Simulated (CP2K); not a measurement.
# B2H6: PM3

What is the energy difference between two shapes of B2H6 at PM3? 

The calculation is run with CP2K 2026.2.

1 further run of the same task is left out (set aside as unsound or not needed).

**1. The molecule**

B2H6 has 8 atoms, charge 0, and is taken as a singlet. Geometry: relaxed at GFN2-xTB.

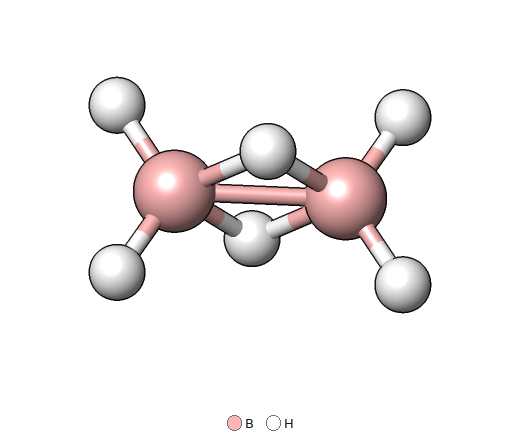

The structure, seen from a chosen angle (boron pink, hydrogen white).

**2. A single-point energy at PM3**

The input, molecule.xyz:

```xyz
8

B      0.512330    -0.651880     0.361590
H      1.348300    -1.184480    -0.267850
H      0.361730    -0.994490     1.474260
H      0.629670     0.651070     0.285640
B     -0.512660     0.652050    -0.361420
H     -1.347930     1.185240     0.267880
H     -0.360500     0.994270    -1.473760
H     -0.630940    -0.651780    -0.286340
```

The input, mol.inp:

```
&GLOBAL
 PROJECT_NAME mol
 RUN_TYPE ENERGY
 PRINT_LEVEL MEDIUM
&END GLOBAL

&FORCE_EVAL
 METHOD QUICKSTEP
 &DFT
  CHARGE 0
  MULTIPLICITY 1
  &QS
   METHOD PM3
   EPS_DEFAULT 1.0E-10
   &SE
    &COULOMB
     CUTOFF [angstrom] 50
     RC_RANGE [angstrom] 0
    &END COULOMB
    &EXCHANGE
     CUTOFF [angstrom] 50
     RC_RANGE [angstrom] 0
    &END EXCHANGE
   &END SE
  &END QS
  # isolated system
  &POISSON
   PERIODIC NONE
   POISSON_SOLVER ANALYTIC
  &END POISSON
  # self-consistent field
  &SCF
   SCF_GUESS ATOMIC
   EPS_SCF 1.0E-07
   MAX_SCF 30
   &OT ON
    MINIMIZER DIIS
    PRECONDITIONER FULL_ALL
   &END OT
   &OUTER_SCF
    EPS_SCF 1.0E-07
    MAX_SCF 5
   &END OUTER_SCF
  &END SCF
  # extra output
  &PRINT
   &MOMENTS
    PERIODIC F
    REFERENCE COM
    MAX_MOMENT 1
   &END MOMENTS
   &MO_CUBES
    NLUMO 1
    NHOMO -1
    WRITE_CUBE F
   &END MO_CUBES
   &HIRSHFELD OFF
   &END HIRSHFELD
  &END PRINT
 &END DFT
 # atoms, cell and kinds
 &SUBSYS
  &CELL
   ABC [angstrom] 10.7 10.4 10.9
   PERIODIC NONE
  &END CELL
  &TOPOLOGY
   COORD_FILE_NAME molecule.xyz
   COORD_FILE_FORMAT XYZ
   &CENTER_COORDINATES
   &END CENTER_COORDINATES
  &END TOPOLOGY
 &END SUBSYS
&END FORCE_EVAL
```

Command:

```
$ OMP_NUM_THREADS=1 cp2k.psmp mol.inp > mol.out
```

Standard output (excerpt; [...] marks lines left out):

```text
CP2K| version string:                                       CP2K version 2026.2
[...]
 GLOBAL| Method name                                                        CP2K
[...]
 GLOBAL| Run type                                                         ENERGY
[...]
                             - Atoms:                                          8
[...]
                             - Spherical basis functions:                     14
[...]
 Number of electrons:                                                         12
[...]
     1 OT DIIS     0.15E+00    0.0     0.36185703        -5.3678203626 -5.37E+00
[...]
     9 OT DIIS     0.15E+00    0.0     0.00000006        -7.5799175227 -1.02E-12
  *** SCF run converged in     9 steps ***
  Core-core repulsion energy [eV]:                            409.02999026568210
  Core Hamiltonian energy [eV]:                              -271.30012751972157
  Two-electron integral energy [eV]:                         -687.97981611499836
  Electronic energy [eV]:                                    -615.29003557722069
  Total energy [eV]:                                         -206.26004531153862
  Atomic reference energy [eV]:                               207.98474723854952
  Heat of formation [kcal/mol]:                                39.77257443477693
[...]
 SE_DIPOLE| Moment [Debye]         -0.00064914       0.00012067      -0.00071061
 SE_DIPOLE| Derivative [a.u.]       0.00000000       0.00000000       0.00000000
 *** WARNING in qs_scf_post_se.F:140 :: Printing of MO cube files not ***
 *** implemented for Semi-Empirical method.                           ***
 ENERGY| Total FORCE_EVAL ( QS ) energy [hartree]             -7.579917522711453
[...]
```

Wall time 1 s (1 thread of Intel Xeon 6975P-C (Granite Rapids), shared host); peak memory 0.19 GiB.

**3. The distorted shape, same level**

Edit molecule.xyz of step 2 so:

```diff
@@ -2,3 +2,3 @@
 
-B      0.512330    -0.651880     0.361590
+B      0.409846    -0.521506     0.289300
 H      1.348300    -1.184480    -0.267850
```

The input, qs.inp:

```
&GLOBAL
  PROJECT qs
  RUN_TYPE ENERGY
  PRINT_LEVEL MEDIUM
&END GLOBAL

&FORCE_EVAL
  METHOD QUICKSTEP
  &DFT
    CHARGE 0
    MULTIPLICITY 1
    &QS
      METHOD PM3
      EPS_DEFAULT 1.0E-10
      &SE
        &COULOMB
          CUTOFF [angstrom] 50
          RC_RANGE [angstrom] 0
        &END COULOMB
        &EXCHANGE
          CUTOFF [angstrom] 50
          RC_RANGE [angstrom] 0
        &END EXCHANGE
      &END SE
    &END QS
    ! isolated system
    &POISSON
      PERIODIC NONE
      POISSON_SOLVER ANALYTIC
    &END POISSON
    &SCF
      SCF_GUESS ATOMIC
      EPS_SCF 1.0E-07
      MAX_SCF 30
      &OT ON
        MINIMIZER DIIS
        PRECONDITIONER FULL_ALL
      &END OT
      &OUTER_SCF
        EPS_SCF 1.0E-07
        MAX_SCF 5
      &END OUTER_SCF
    &END SCF
    &PRINT
      &MOMENTS
        PERIODIC F
        REFERENCE COM
        MAX_MOMENT 1
      &END MOMENTS
      &MO_CUBES
        NLUMO 1
        NHOMO -1
        WRITE_CUBE F
      &END MO_CUBES
      &HIRSHFELD OFF
      &END HIRSHFELD
    &END PRINT
  &END DFT
  ! atoms, cell and kinds
  &SUBSYS
    ! vacuum box
    &CELL
      ABC [angstrom] 10.7 10.4 10.9
      PERIODIC NONE
    &END CELL
    &TOPOLOGY
      COORD_FILE_NAME molecule.xyz
      COORD_FILE_FORMAT XYZ
      &CENTER_COORDINATES
      &END CENTER_COORDINATES
    &END TOPOLOGY
  &END SUBSYS
&END FORCE_EVAL
```

Command:

```
$ OMP_NUM_THREADS=1 cp2k.psmp -i qs.inp > qs.out 2>&1
```

Standard output (excerpt; [...] marks lines left out):

```text
CP2K| version string:                                       CP2K version 2026.2
[...]
 GLOBAL| Method name                                                        CP2K
[...]
 GLOBAL| Run type                                                         ENERGY
[...]
                             - Atoms:                                          8
[...]
                             - Spherical basis functions:                     14
[...]
 Number of electrons:                                                         12
[...]
     1 OT DIIS     0.15E+00    0.0     0.36645377        -5.3540544561 -5.35E+00
[...]
     9 OT DIIS     0.15E+00    0.0     0.00000004        -7.5619602562 -3.41E-13
  *** SCF run converged in     9 steps ***
  Core-core repulsion energy [eV]:                            414.80941985802735
  Core Hamiltonian energy [eV]:                              -275.25421028499755
  Two-electron integral energy [eV]:                         -690.65322562558913
  Electronic energy [eV]:                                    -620.58082309779206
  Total energy [eV]:                                         -205.77140323976474
  Atomic reference energy [eV]:                               207.98474723854952
  Heat of formation [kcal/mol]:                                51.04092919638602
[...]
 SE_DIPOLE| Moment [Debye]          0.31349252      -0.39672873       0.22096485
 SE_DIPOLE| Derivative [a.u.]       0.00000000       0.00000000       0.00000000
 *** WARNING in qs_scf_post_se.F:140 :: Printing of MO cube files not ***
 *** implemented for Semi-Empirical method.                           ***
 ENERGY| Total FORCE_EVAL ( QS ) energy [hartree]             -7.561960256210428
[...]
```

Wall time 1.1 s (1 thread of Intel Xeon 6975P-C (Granite Rapids), shared host); peak memory 0.19 GiB.

**4. Summary of results**

Level: PM3.

| quantity | value |
| --- | --- |
| first shape: total energy | -7.57992 Eh |
| first shape: dipole moment | 0.00 D |
| first shape: heat of formation | 39.8 kcal/mol |
| distorted shape: total energy | -7.56196 Eh |
| distorted shape: dipole moment | 0.55 D |
| distorted shape: heat of formation | 51.0 kcal/mol |
| energy change with the atoms displaced | 0.489 eV |

In words: With the atoms displaced the energy rises by 0.49 eV (11.3 kcal/mol). The first shape isn't relaxed at this level, so the change isn't measured from a minimum.
